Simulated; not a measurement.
C6H3Ga

```xyz
10

C     1.9621    1.4035    0.0487
C     1.1131    1.0884   -0.7678
C     0.1641    0.7379   -1.6848
C    -0.7019    0.4031   -2.4896
C    -1.6166    0.1321   -3.5171
C    -2.6432   -0.7428   -3.4477
Ga   -1.4780    1.0989   -5.3425
H     2.7090    1.6798    0.7694
H    -3.3153   -0.8940   -4.3044
H    -2.8669   -1.3426   -2.5564
```

Geometry: PBE0-D4/def2-SVP.

These are results of an electronic-structure code, isolated molecule in a Gaussian basis; Kohn-Sham density functional theory, functional PBE0, not measurements.

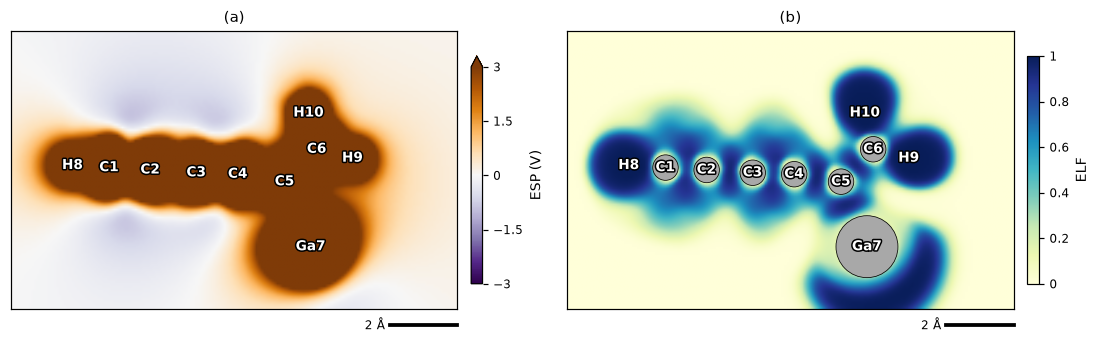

Figure 1. (a) electrostatic potential; (b) ELF on the molecular plane. Grey discs cover the atomic cores in the ELF map.

### What do the fields say about this system?

The section cuts through C, Ga and H sites. C–C (1.22 Å): the ELF peaks at about 0.85 between the atoms: a multiple bond. C–Ga (2.07 Å): the ELF peaks at about 0.95 in the valence shell of C, 0.7 Å from its nucleus, and is about 0.60 at the midpoint. C–H (1.07 Å): the ELF climbs to about 1 towards the hydrogen, as it does in any bond to H: a covalent bond by its length. C–C (1.35 Å): the ELF peaks at about 0.90 between the atoms (localised, covalent bonding). C–C (1.40 Å): the ELF peaks at about 0.95 between the atoms, as expected for a covalent bond. In this plane, outside the dense part of the molecule, the potential is most negative (−0.9 V) near C1.

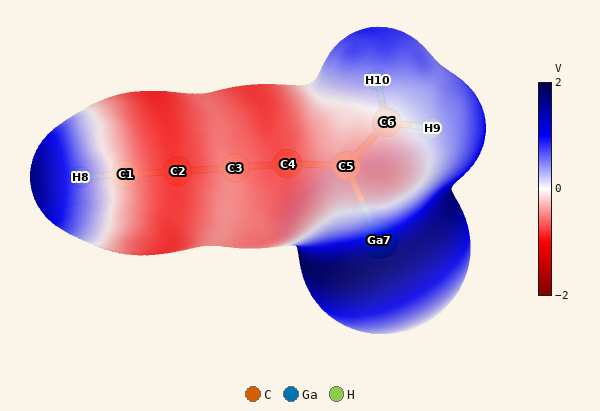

Figure 2. The electrostatic potential painted on the density surface at 0.002 e/bohr³, seen at a tilt; red is negative and blue positive.

### Describe the electrostatic potential map.

The most negative region (about −0.9 V) lies over C1, C2, C3 and C4, the most positive (about +1.9 V) over Ga7.

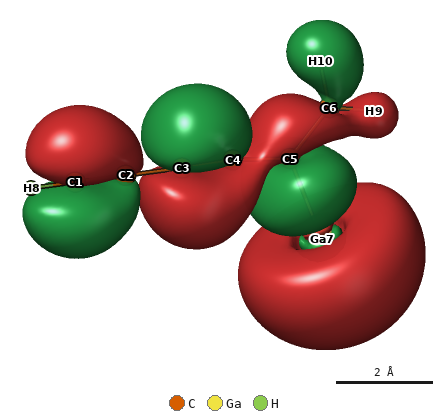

Figure 3. The HOMO at ±0.05 Å⁻³ᐟ² (green and red are the two phases), seen at a tilt.

### Describe this orbital and give its energy.

By Hirshfeld shares it lies mainly on Ga7 (about 40 %), C5 (about 20 %), C3 (about 10 %), C1 (about 10 %) and C4 (about 10 %); it is symmetric in the molecular plane (an in-plane orbital: σ, lone-pair or in-plane π type). Its energy is −6.04 eV.

Time and hardware: the run behind this (10 atoms in its input) took 8.1 s (wall time) on 2 threads of Arm Neoverse V2. Command: `dft run input.yaml --threads 2 --pin off --max-ram 6090MiB --events-out events.jsonl --progress --plain --runs-dir runs`. The host was shared, so the time is rough. The program was a development build.
